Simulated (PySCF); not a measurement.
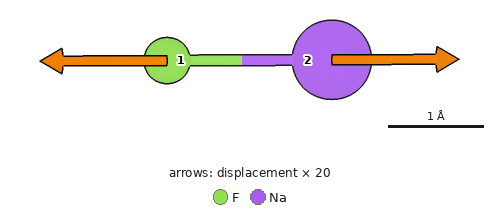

This is a relaxation of NaF. The starting structure is drawn; orange arrows show the displacements, magnified 20 times. The two geometries are superimposed by the best rigid fit.

A ball-and-stick model, seen face on.

The start comes from GFN2-xTB.

Level of theory: PySCF 2.14.0, density-fitted response routines, PBE0-D3(BJ)/def2-SVP geometry optimisation, gas phase. 

### What happened in the run?

The largest moves after the best rigid fit, 0.068 Å, are those of F1 and Na2. By element the largest moves are Na 0.068 Å, F 0.068 Å. Some distances before and after: F1–Na2 1.750 → 1.886 Å. The energy falls by 3.89 kcal/mol in 4 geometry steps. The largest force component goes from 2.8 to 0.00082 eV/Å. The run took of the order of 4 core-seconds on a shared host.
